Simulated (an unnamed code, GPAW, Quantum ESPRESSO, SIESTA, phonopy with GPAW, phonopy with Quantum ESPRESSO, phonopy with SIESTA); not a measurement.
# ScSi3 (Fm-3m): modes at Γ in several programs

Aim: the zone-centre modes of ScSi3 (Fm-3m) from the forces on displaced atoms, in more than one program.

Calculated with the unnamed code; DFT LDA, scalar-relativistic, plane waves, PAW (first level).

The structure was built from a prototype and need not be the compound's stable phase.

### 1. Set-up

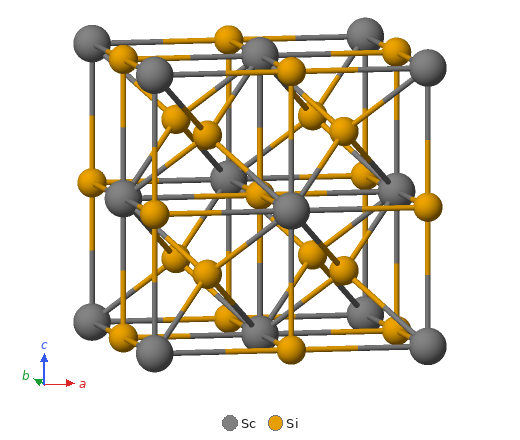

Start, viewed slightly off an axis; scandium grey, silicon orange. This picture shows the conventional cell, with its axes. Some periodic images of atoms are drawn too.

### 2. A first look

A cheap run with smearing and empty bands tells whether the crystal has a gap, which sets the smearing width and the k meshes later on.

File input.yaml:

```yaml
crystal:
  lattice:
    - [-3.22685729, 0.0, 3.22685729]
    - [0.0, 3.22685729, 3.22685729]
    - [-3.22685729, 3.22685729, 0.0]
  atoms:
    - { symbol: Sc, position: [0.0, 0.0, 0.0] }
    - { symbol: Si, position: [0.5, 0.5, 0.5] }
    - { symbol: Si, position: [0.75, 0.75, 0.75] }
    - { symbol: Si, position: [0.25, 0.25, 0.25] }
kpoints:
  mp_grid: { grid: [6, 6, 6] }
hamiltonian:
  xc: lda
scf:
  occupations: { method: gaussian, width: 0.1 }
output:
  forces: true
  stress: true
  eigenvalues: true
```

Command:

```bash
> dft run input.yaml --threads 2 --pin off --max-ram 5120MiB --backend cpu --events-out ev --progress --plain --runs-dir out
```

Numbers of over 12 decimals in the logs are rounded to 6 here.

Log:

```text
Engine: dft, aarch64-unknown-linux-gnu
Pseudopotentials: kind: paw
Pseudopotential: Sc, paw, valence charge 11, recommended cutoff 420 eV (normal), Sc.paw
Pseudopotential: Si, paw, valence charge 4, recommended cutoff 420 eV (normal), Si.paw
Functional definition: SPW92
  exchange = slater_x
  correlation = pw_c
Crystal: 4 atoms, lattice volume = 67.200 Å³
Basis set: ecut = 420 eV, 1363 PW (Γ)
Bands: 16, of which v1, the nominal top of the filled ones, is band 12 counted from 1 (11 counted from 0)
Symmetry: 48 space group operations
Space group: Fm-3m (ITA 225), of the structure as read, at distance tolerance 4.1e-5 Å
k-points: 16 of 216
Non-local potential: Sc, projectors of the file, l = 0: 3, l = 1: 2, l = 2: 3, l = 3: 1
Non-local potential: Si, projectors of the file, l = 0: 2, l = 1: 2, l = 2: 2
PAW form: soft (Blöchl's): semilocal exchange-correlation on the pseudo side does not see the compensation charge
[...]
E_smearing   = -0.023668  (= −TS)
  E_closure    = 0.000000  (closes the sum)
  Σ components = -3914.410388   (vs F -3914.410388, Δ=0.00e0)
--- Forces (eV/Å), atoms counted from 1 ---
  atom   1  Sc     0.00000000     0.00000000    -0.00000000
  atom   2  Si     0.00000000     0.00000000    -0.00000000
  atom   3  Si    -0.00000000     0.00000000    -0.00000000
  atom   4  Si     0.00000000    -0.00000000    -0.00000000
  max |Σ_I F_I| component: 3.70e-17 eV/Å
--- Stress (GPa, compression-positive) ---
       -3.594052      -0.000000      -0.000000
       -0.000000      -3.594052       0.000000
        0.000000       0.000000      -3.594052
  P = ⅓ Tr σ = -3.5941 GPa (-35.941 kbar)
--- Band table (eV; the first three rows and the last of 16) ---
  k-point 0: bands = [... 8 lower, 6.7524, 8.0247, 8.4476, 8.4476, 8.4476, 10.1633, 10.1633, 12.5281]
  k-point 1: bands = [... 8 lower, 6.6347, 8.2758, 8.2758, 8.3831, 10.7313, 10.7965, 10.7965, 11.4166]
  k-point 2: bands = [... 8 lower, 6.3315, 8.4376, 8.4376, 9.1217, 10.8656, 10.8656, 11.1917, 12.7808]
  k-point 15: bands = [... 8 lower, 6.7643, 9.1596, 9.1792, 10.5013, 10.9907, 12.0883, 12.7643, 13.0064]
[key lines of the parts left out:]
SCF converged after 6 iterations
Free energy (F): -3914.410388 eV
Fermi energy:    10.110999 eV
```

Elapsed: 0.62 s, on 2 threads of Arm Neoverse V2, shared host; peak memory 0.3 GiB.

Numbers from this step:

```yaml
pressure: -3.594 GPa
volume_per_atom: 16.80 Å³
gap_on_the_k_mesh: 0 eV
```

No gap opens on this mesh, so smearing is kept; the start stands at -3.6 GPa.

### 3. Relaxing the cell and atoms

Harmonic phonons need atoms free of forces, and the cell at zero pressure is wanted, so the reference level first brings cell and atoms to rest.

input.yaml: that of step 2 with these lines changed.

```diff
@@ -11,3 +11,3 @@
 kpoints:
-  mp_grid: { grid: [6, 6, 6] }
+  mp_grid: { grid: [10, 10, 10] }
 hamiltonian:
@@ -20 +20,10 @@
   eigenvalues: true
+  write_density: true
+  write_potential: true
+  elf: true
+  volumetric_format: npy
+relax:
+  adjacent_minimum: "off"
+  f_tol: 0.005
+  max_steps: 80
+  cell: { stress_tol: 0.05 }
```

Log:

```text
[...]
Crystal: 4 atoms, lattice volume = 67.200 Å³
Basis set: ecut = 420 eV, 1363 PW (Γ)
Bands: 16, of which v1, the nominal top of the filled ones, is band 12 counted from 1 (11 counted from 0)
Symmetry: 48 space group operations
[...]
k-points: 47 of 1000
[...]
SCF iter   1: F=—  HF=-3914.438700 eV  |F-HF|=—  |Δ(HF+E_count)|=         —  Δρ=5.43e-3  dr2=1.38e-2  ethr=1.77e-3  ⟨swp⟩=5.2  Hψ=4164  notcnv=0
[...]
SCF iter   6: F=-3914.434837 eV  HF=-3914.434837 eV  |F-HF|=2.75e-10  |Δ(HF+E_count)|=   2.31e-8  Δρ=2.41e-6  dr2=2.59e-9  ethr=2.91e-10  ⟨swp⟩=5.6  Hψ=4278  notcnv=0
SCF 1 converged in 6 iterations: F = -3914.434837 eV  dr2 = 2.59e-9
[...]
relax step   1: F+E_penalty+E_count = -3914.43483717 eV  Δ(F+E_penalty+E_count) = +0.000e0 eV  max|allowed force component| = 3.469e-17 eV/Å  Δτ_max = 0.0000 Å  P = -3.518 GPa  Ω = 67.200 Å³  (6 SCF iters, dr2 threshold 1.00e-7 eV, accepted)
[...]
relax step   2: F+E_penalty+E_count = -3914.46533515 eV  Δ(F+E_penalty+E_count) = -3.050e-2 eV  max|allowed force component| = 1.781e-16 eV/Å  Δτ_max = 0.0000 Å  P = +1.356 GPa  Ω = 63.264 Å³  energy of the carried Pulay correction = +9.108e-4 eV  (5 SCF iters, dr2 threshold 4.00e-7 eV, accepted)
[...]
relax step   4: F+E_penalty+E_count = -3914.46919810 eV  Δ(F+E_penalty+E_count) = -3.510e-5 eV  max|allowed force component| = 2.105e-16 eV/Å  Δτ_max = 0.0000 Å  P = -0.002 GPa  Ω = 64.245 Å³  energy of the carried Pulay correction = +6.786e-4 eV  (4 SCF iters, dr2 threshold 2.06e-8 eV, accepted)
[...]
relax step   5: F+E_penalty+E_count = -3914.46864323 eV  Δ(F+E_penalty+E_count) = +5.549e-4 eV  max|allowed force component| = 2.267e-16 eV/Å  Δτ_max = 0.0000 Å  P = -0.016 GPa  Ω = 64.245 Å³  stress off target by 1.59e-2 GPa  SCF on the basis re-selected at this cell (its energy is not comparable with the rows above)  (4 SCF iters)
basis re-selected at this cell: Δ(F+E_penalty+E_count) = +5.549e-4 eV, ΔP = -0.014 GPa vs the last step (what re-selecting the basis moved, of the pressure what is left beyond the Pulay correction that the steps carried, after the strain that the cell walked since its last selection, with what the two solves' SCF thresholds leave and, on support functions, any second-order correction that the steps lacked; it is no m [...]
SCF converged after 4 iterations
Free energy (F): -3914.468643 eV
[...]
Internal energy: -3914.458590 eV  (E = F + TS)
E sigma→0 (E₀):  -3914.463617 eV
Entropy (-TS):   -0.010053 eV (-2.513 meV/atom)
Fermi energy:    10.745959 eV
[...]
--- Stress (GPa, compression-positive) ---
       -0.015854      -0.000000      -0.000000
       -0.000000      -0.015854      -0.000000
       -0.000000      -0.000000      -0.015854
  P = ⅓ Tr σ = -0.0159 GPa (-0.159 kbar)
--- Band table (eV; the first three rows and the last of 47) ---
  k-point 0: bands = [... 8 lower, 7.1772, 8.8958, 8.9439, 8.9439, 8.9439, 10.6754, 10.6754, 13.2648]
  k-point 1: bands = [... 8 lower, 7.4650, 8.4400, 8.8296, 8.8296, 10.3853, 10.9821, 10.9821, 12.6658]
  k-point 2: bands = [... 8 lower, 7.0043, 8.7433, 8.7433, 9.4205, 11.5273, 11.5273, 11.5466, 12.3135]
  k-point 46: bands = [... 8 lower, 7.7173, 9.2297, 10.2078, 11.1293, 11.3571, 12.8091, 13.4787, 13.6609]
--- Relaxed structure (4 steps of the walk, 4 accepted, 1 SCFs on fresh bases) ---
  F+E_penalty+E_count = -3914.46864323 eV   max|allowed force component| = 2.267e-16 eV/Å   (the final SCF, on the basis selected at the relaxed cell)
  cell:  # Å, volume = 64.2451 Å³
    - [-3.178850, 0, 3.178850]
    - [0, 3.178850, 3.178850]
    - [-3.178850, 3.178850, 0]
  atoms:
    - { symbol: Sc, position: [0, 0, 0] }
    - { symbol: Si, position: [0.500000, 0.500000, 0.500000] }
    - { symbol: Si, position: [0.75, 0.75, 0.75] }
    - { symbol: Si, position: [0.250000, 0.250000, 0.250000] }
```

Run time: 7.8 s. Hardware: 2 threads; peak memory 0.36 GiB; 15 s of CPU time.

The steps of the relaxation:

```csv
step,energy less that of the first step (eV),largest force component (eV/Å),pressure (GPa),volume (Å³)
1,0.0000,0.0000,-3.52,67.20
2,-0.0305,0.0000,1.36,63.26
3,-0.0343,0.0000,-0.09,64.31
4,-0.0344,0.0000,0.00,64.25
5*,-0.0338,0.0000,-0.02,64.25
```

Relaxation steps marked * repeat the geometry before them on a plane-wave basis chosen anew for their cell, so energy and pressure can jump there.

The run keeps the 48 symmetry operations that it works with, so distortions that break them were not tested.

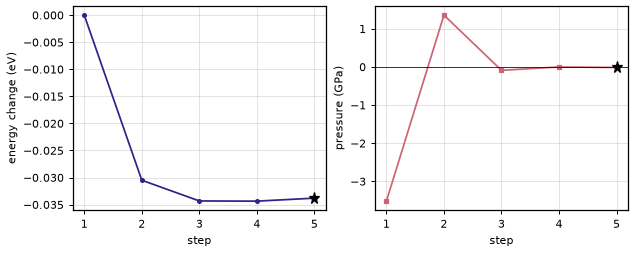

Energy and pressure along the relaxation. Stars mark steps on a basis chosen anew.

```csv
"conventional cell, symmetrised",before,after,change
a (Å),6.454,6.358,-1.5 %
b (Å),6.454,6.358,-1.5 %
c (Å),6.454,6.358,-1.5 %
volume (Å³/atom),16.80,16.06,-4.4 %
```

The relaxed structure:

```cif
data_structure
_symmetry_space_group_name_H-M 'P 1'
_symmetry_Int_Tables_number 1
_cell_length_a 4.4956
_cell_length_b 4.4956
_cell_length_c 4.4956
_cell_angle_alpha 60.000
_cell_angle_beta 60.000
_cell_angle_gamma 60.000
_cell_volume 64.25
loop_
_atom_site_label
_atom_site_type_symbol
_atom_site_fract_x
_atom_site_fract_y
_atom_site_fract_z
_atom_site_occupancy
Sc1 Sc 0.00000 0.00000 0.00000 1
Si2 Si 0.50000 0.50000 0.50000 1
Si3 Si 0.75000 0.75000 0.75000 1
Si4 Si 0.25000 0.25000 0.25000 1
```

Numbers from this step:

```
pressure        : -0.01585 GPa
volume per atom : 16.06 Å³
```

### 4. Tight relaxation

Linear response wants forces and stress near zero, so the relaxation is tightened. Mesh or smearing change with it, which can move the cell a little.

File input.yaml:

```yaml
crystal:
  lattice:
    - [-3.1788501441, 0.0, 3.1788501441]
    - [0.0, 3.1788501441, 3.1788501441]
    - [-3.1788501441, 3.1788501441, 0.0]
  atoms:
    - { symbol: Sc, position: [0.0, 0.0, 0.0] }
    - { symbol: Si, position: [0.5, 0.5, 0.5] }
    - { symbol: Si, position: [0.75, 0.75, 0.75] }
    - { symbol: Si, position: [0.25, 0.25, 0.25] }
kpoints:
  mp_grid: { grid: [10, 10, 10] }
hamiltonian:
  xc: lda
scf:
  occupations: { method: methfessel_paxton, width: 0.15 }
output:
  forces: true
  stress: true
  eigenvalues: true
relax:
  adjacent_minimum: "off"
  f_tol: 0.001
  max_steps: 60
  cell: { stress_tol: 0.01 }
```

Log:

```text
[...]
Crystal: 4 atoms, lattice volume = 64.245 Å³
Basis set: ecut = 420 eV, 1243 PW (Γ)
Bands: 16, of which v1, the nominal top of the filled ones, is band 12 counted from 1 (11 counted from 0)
Symmetry: 48 space group operations
[...]
k-points: 47 of 1000
[...]
SCF iter   1: F=—  HF=-3914.465841 eV  |F-HF|=—  |Δ(HF+E_count)|=         —  Δρ=5.50e-3  dr2=1.36e-2  ethr=1.77e-3  ⟨swp⟩=5.1  Hψ=4135  notcnv=0
[...]
SCF iter   6: F=-3914.462067 eV  HF=-3914.462067 eV  |F-HF|=1.51e-10  |Δ(HF+E_count)|=   7.55e-9  S|Δr|=    0.00e0  Δρ=2.26e-6  dr2=2.05e-9  ethr=3.23e-10  ⟨swp⟩=2.2  Hψ=2602  notcnv=0
SCF 1 converged in 6 iterations: F = -3914.462067 eV  dr2 = 2.05e-9
[...]
relax step   1: F+E_penalty+E_count = -3914.46206707 eV  Δ(F+E_penalty+E_count) = +0.000e0 eV  max|allowed force component| = 4.395e-17 eV/Å  Δτ_max = 0.0000 Å  P = -0.028 GPa  Ω = 64.245 Å³  (6 SCF iters, dr2 threshold 1.00e-7 eV, accepted)
[...]
relax step   2: F+E_penalty+E_count = -3914.46207484 eV  Δ(F+E_penalty+E_count) = -7.769e-6 eV  max|allowed force component| = 2.128e-16 eV/Å  Δτ_max = 0.0000 Å  P = +0.005 GPa  Ω = 64.220 Å³  energy of the carried Pulay correction = +5.974e-6 eV  (4 SCF iters, dr2 threshold 1.98e-9 eV, accepted)
[...]
relax step   3: F+E_penalty+E_count = -3914.46206945 eV  Δ(F+E_penalty+E_count) = +5.391e-6 eV  max|allowed force component| = 2.035e-16 eV/Å  Δτ_max = 0.0000 Å  P = +0.005 GPa  Ω = 64.220 Å³  stress off target by 5.03e-3 GPa  SCF on the basis re-selected at this cell (its energy is not comparable with the rows above)  (4 SCF iters)
[...]
SCF converged after 4 iterations
Stability not checked: this state was not tested for a lower state beside it, because cold or Methfessel-Paxton smearing, or corrected tetrahedra, fill the levels in a way that the test cannot read (fill_not_monotonic; see scf.lower_state_search)
Free energy (F): -3914.462069 eV
[...]
Internal energy: -3914.466676 eV  (E = F + TS)
E sigma→0 (E₀):  -3914.463221 eV
Entropy (-TS):   0.004607 eV (1.152 meV/atom)
Fermi energy:    10.757190 eV
[...]
--- Stress (GPa, compression-positive) ---
        0.005027      -0.000000      -0.000000
       -0.000000       0.005027      -0.000000
       -0.000000      -0.000000       0.005027
  P = ⅓ Tr σ = 0.0050 GPa (0.050 kbar)
--- Band table (eV; the first three rows and the last of 47) ---
  k-point 0: bands = [... 8 lower, 7.1809, 8.9038, 8.9485, 8.9485, 8.9485, 10.6791, 10.6791, 13.2714]
  k-point 1: bands = [... 8 lower, 7.4708, 8.4460, 8.8339, 8.8339, 10.3916, 10.9862, 10.9862, 12.6720]
  k-point 2: bands = [... 8 lower, 7.0080, 8.7474, 8.7474, 9.4271, 11.5320, 11.5320, 11.5520, 12.3202]
  k-point 46: bands = [... 8 lower, 7.7218, 9.2344, 10.2130, 11.1338, 11.3622, 12.8143, 13.4845, 13.6668]
--- Relaxed structure (2 steps of the walk, 2 accepted, 1 SCFs on fresh bases) ---
[...]
cell:  # Å, volume = 64.2201 Å³
    - [-3.178437, 0, 3.178437]
    - [0, 3.178437, 3.178437]
    - [-3.178437, 3.178437, 0]
  atoms:
    - { symbol: Sc, position: [0, 0, 0] }
    - { symbol: Si, position: [0.5, 0.5, 0.5] }
    - { symbol: Si, position: [0.75, 0.75, 0.75] }
    - { symbol: Si, position: [0.25, 0.25, 0.25] }
```

Elapsed: 4.4 s, on 2 threads; peak memory 0.35 GiB; 8.4 s of CPU time.

Little changed from the start: no atom moved by 0.005 Å and no cell edge by 0.1 %.

Worked out from the results:

* pressure: 0.005027 GPa

The pressure is down to 0.005 GPa, small enough for phonons.

### 5. Reference phonons by linear response

Linear response needs no supercell and no finite shift, so it serves as the reference.

File input.yaml:

```yaml
crystal:
  lattice:
    - [-3.1784374994, 0.0, 3.1784374994]
    - [0.0, 3.1784374994, 3.1784374994]
    - [-3.1784374994, 3.1784374994, 0.0]
  atoms:
    - { symbol: Sc, position: [0.0, 0.0, 0.0] }
    - { symbol: Si, position: [0.5, 0.5, 0.5] }
    - { symbol: Si, position: [0.75, 0.75, 0.75] }
    - { symbol: Si, position: [0.25, 0.25, 0.25] }
kpoints:
  mp_grid: { grid: [10, 10, 10] }
hamiltonian:
  xc: lda
scf:
  occupations: { method: fermi_dirac, width: 0.1 }
output:
  eigenvalues: true
phonons:
  method: dfpt
```

Log:

```text
zone centre: on kpoints.mp_grid the ground state, and the responses unless they are solved on pairs of k-points, stand on 102 of the mesh's 1000 k-points, reduced under 8 symmetry operations, with k and −k counted as one. Each operation leaves every solved displacement unchanged or reverses it
[...]
Crystal: 4 atoms, lattice volume = 64.220 Å³
Basis set: ecut = 420 eV, 1243 PW (Γ), exchange–correlation on 64×64×64 points (8 copies of the dense FFT grid, shifted against one another)
Bands: 16, of which v1, the nominal top of the filled ones, is band 12 counted from 1 (11 counted from 0)
Symmetry: 48 space group operations
k-points: 102 of 1000 (irreducible under 8 space group operations, time reversal used)
[...]
SCF iter   1: F=—  HF=-3914.508326 eV  |F-HF|=—  |Δ(HF+E_count)|=         —  Δρ=5.30e-3  dr2=1.22e-2  ethr=1.77e-3  ⟨swp⟩=5.3  Hψ=9140  notcnv=0
[...]
SCF iter   8: F=-3914.504768 eV  HF=-3914.504768 eV  |F-HF|=0.00e0  |Δ(HF+E_count)|=  2.18e-11  Δρ=4.76e-8  dr2=1.27e-12  ethr=1.00e-12  ⟨swp⟩=5.0  Hψ=6595  notcnv=0
SCF 1 converged in 8 iterations: F = -3914.504768 eV  dr2 = 1.27e-12
[...]
DFPT response loops at Γ: preconditioner auto → Kerker (q_TF=auto, 2.299 Å⁻¹) (partly filled bands, converged f_vac=0.000); β = 1.00, the filter's whole step (`scf.mixing.beta` (0.50) is not read by the response loops under this deck's `scf.mixing.preconditioner`; to damp them name `kerker` or `kerker_dos`, under which they read `scf.mixing.beta`, and type it under 1.00, their step now; both keys bind the ground state too); Broyden in place of MSR1
SCF converged after 8 iterations
Free energy (F): -3914.504768 eV
[...]
Internal energy: -3914.411933 eV  (E = F + TS)
E sigma→0 (E₀):  -3914.458350 eV
Entropy (-TS):   -0.092835 eV (-23.209 meV/atom)
Fermi energy:    10.730086 eV
[...]
--- Band table (eV; the first three rows and the last of 102) ---
  k-point 0: bands = [... 8 lower, 7.1824, 8.9002, 8.9452, 8.9452, 8.9452, 10.6865, 10.6865, 13.2725]
  k-point 1: bands = [... 8 lower, 7.4683, 8.4448, 8.8322, 8.8322, 10.3889, 10.9919, 10.9919, 12.6747]
  k-point 2: bands = [... 8 lower, 7.0083, 8.7477, 8.7477, 9.4257, 11.5354, 11.5354, 11.5574, 12.3177]
  k-point 101: bands = [... 8 lower, 5.8065, 8.3396, 11.0591, 11.0591, 11.9795, 13.1412, 14.4499, 14.8151]
--- Phonons (Γ-DFPT): 3 representative perturbations + reference, on 102 of 1000 k-points (Σ response iterations 9) ---
  k mesh reduced under 8 symmetry operations, with k and −k counted as one. Each operation leaves every solved displacement unchanged or reverses it
  ASR residual: 1.049e-3 → 0.000e0 eV/Å²; symmetrization residual: 4.029e-6 eV/Å²
  ASR residual per site (eV/Å²): 1.05e-3 1.97e-5 2.38e-6 2.38e-6
  Γ frequencies (cm⁻¹): -5.33 -5.33 -5.33 0.00 0.00 0.00 131.53 131.53 131.53 209.20 209.20 209.20
  non-analytic LO–TO correction: not included (Born effective charges unavailable; polar crystals: no LO–TO splitting at Γ)
```

Elapsed: 19 s, on 2 threads; peak memory 0.65 GiB; 37 s of CPU time.

Worked out from the results:

```
sum-rule residual before enforcement             : 0.001049 eV/Å²
highest optical zone-centre mode (no LO-TO term) : 209.2 cm⁻¹
lowest optical zone-centre mode                  : -5.33 cm⁻¹
```

No LO-TO term; unit eigenvectors of the mass-weighted matrix. The modes at Γ (shares of kinetic energy by element, %) (negative means imaginary):

```csv
mode,frequency (cm⁻¹),symmetry,Sc %,Si %
1,-5.3,T1u,13,87
2,-5.3,T1u,13,87
3,-5.3,T1u,13,87
4,0.0,T1u,35,65
5,0.0,T1u,35,65
6,0.0,T1u,35,65
7,131.5,T2g,0,100
8,131.5,T2g,0,100
9,131.5,T2g,0,100
10,209.2,T1u,52,48
11,209.2,T1u,52,48
12,209.2,T1u,52,48
```

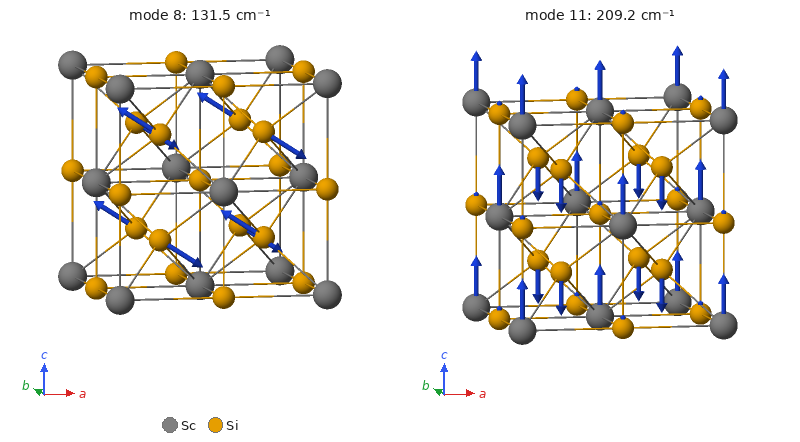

Displacement patterns of modes 8 and 11 at Γ; arrows are exaggerated. Some periodic images of atoms are drawn too.

The lowest optical mode at Γ lies at -5 cm⁻¹.

### 6. Displaced cells, GPAW LDA

At the zone centre all cells move alike, so single atoms of the unit cell are moved, by 0.02 Å along the few directions that symmetry leaves unlike. Plane waves don't move with the atoms and converge with the cutoff; the PAW setups add fixed atomic parts.

This step: DFT LDA, scalar-relativistic, plane waves, GPAW PAW setups (GPAW 26.7.0).

File forces.py:

```python
import os
import numpy as np
from ase.io import read, write
from gpaw import GPAW, PW, FermiDirac
from glob import glob
from ase.parallel import parprint, world

def calculator(label):
    return GPAW(mode=PW(500), xc='LDA', kpts={'size': (10, 10, 10), 'gamma': True}, occupations=FermiDirac(0.1),
                convergence={'forces': 1e-4, 'density': 1e-7}, maxiter=200, txt=label + '.txt')

forces = []
for name in sorted(glob('POSCAR-*')):
    atoms = read(name, format='vasp')
    atoms.calc = calculator(name.replace('POSCAR', 'disp'))
    forces.append(atoms.get_forces())
    parprint(name, 'energy', round(atoms.get_potential_energy(), 6), 'eV  largest force', round(float(abs(forces[-1]).max()), 5), 'eV/A', flush=True)
if world.rank == 0:
    np.save('forces.npy', np.array(forces))
```

File POSCAR:

```
Sc Si
 1.0000000000000000
    -3.1784374994489659   -0.0000000000000000    3.1784374994489659
     0.0000000000000000    3.1784374994489659    3.1784374994489659
    -3.1784374994489659    3.1784374994489659   -0.0000000000000000
 Sc  Si 
   1   3
Direct
  0.0000000000000000  0.0000000000000000 -0.0000000000000000
  0.5000000000000000  0.5000000000000000  0.5000000000000000
  0.7500000000000000  0.7500000000000000  0.7500000000000000
  0.2500000000000000  0.2500000000000000  0.2500000000000000
```

File displace.py:

```python
import phonopy
from phonopy.interface.calculator import read_crystal_structure, write_supercells_with_displacements

cell, info = read_crystal_structure('POSCAR', interface_mode='vasp')
ph = phonopy.Phonopy(cell, supercell_matrix=[1, 1, 1], primitive_matrix='P')
ph.generate_displacements(distance=0.02)
write_supercells_with_displacements('vasp', ph.supercell, ph.supercells_with_displacements)
ph.save('phonopy_disp.yaml')
print(len(ph.supercells_with_displacements), 'displaced supercells of', len(ph.supercell), 'atoms')
```

Command:

```bash
> python displace.py
> mpirun -n 2 gpaw python forces.py
```

Log:

```text
POSCAR-001 energy -22.53295 eV  largest force 0.05333 eV/A
POSCAR-002 energy -22.533693 eV  largest force 0.00354 eV/A
POSCAR-003 energy -22.533272 eV  largest force 0.02845 eV/A
```

The largest force components lie between 0.0035 and 0.053 eV/Å; forces this small want a tight SCF.

(Continued in part 2 of 3.)

[Host names and launcher messages were left out of these logs when they were recorded.]

[Logs are printed without paths, hosts, clocks, repeated set-up lines and the standing remarks that a program may print on its own settings, such as how far it seeks lower states.]

[Hosts, paths, dates, database ids (printed as entryN), source tags and the programs' standing remarks are cut or masked in the printed files.]

[This study's Quantum ESPRESSO runs used version 7.5.]
